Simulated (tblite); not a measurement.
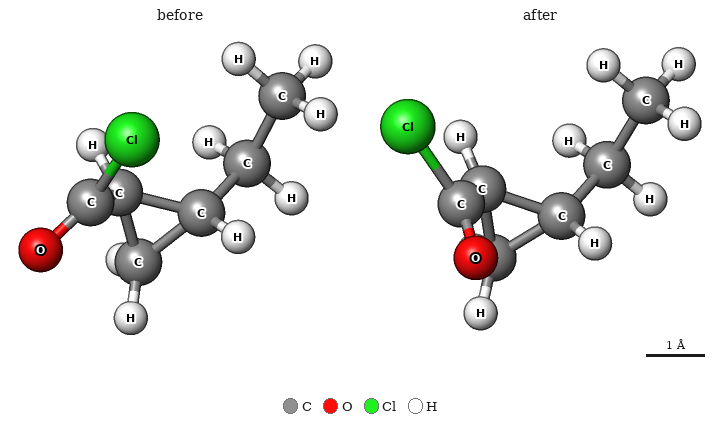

The structure of C$_{6}$H$_{9}$ClO before (left) and after (right) a relaxation, at one scale.

Style: ball-and-stick. Shown from a free direction.

Theory: GFN2-xTB geometry optimisation, gas phase (tblite). 

Describe what moved and what it gained.

Answer. The atom that moves furthest after the best rigid fit is the Cl atom (1.54 Å). Largest moves by element: Cl 1.54 Å, O 1.40 Å, H 0.23 Å, C 0.19 Å. Near-neighbour distances that change, for instance: C–Cl 1.731 → 1.782 Å, C–O 1.228 → 1.188 Å, C–C 1.488 → 1.456 Å, C–H 1.115 → 1.092 Å. Among the angles between lasting bonds that change: C–C–O 120.1° → 128.8°, O–C–Cl 126.7° → 119.5°, C–C–H 119.3° → 114.7°. Groups turn about C–C by about 75°. After 102 geometry steps the energy has fallen by 9.17 kcal/mol.

Run time: the GFN2-xTB geometry optimisation behind this (17 atoms in its input) took 0.69 s (wall time) on one thread of Intel Xeon Platinum 8488C, with a peak memory of 0.18 GiB. The host was shared with other jobs, which can slow a run.
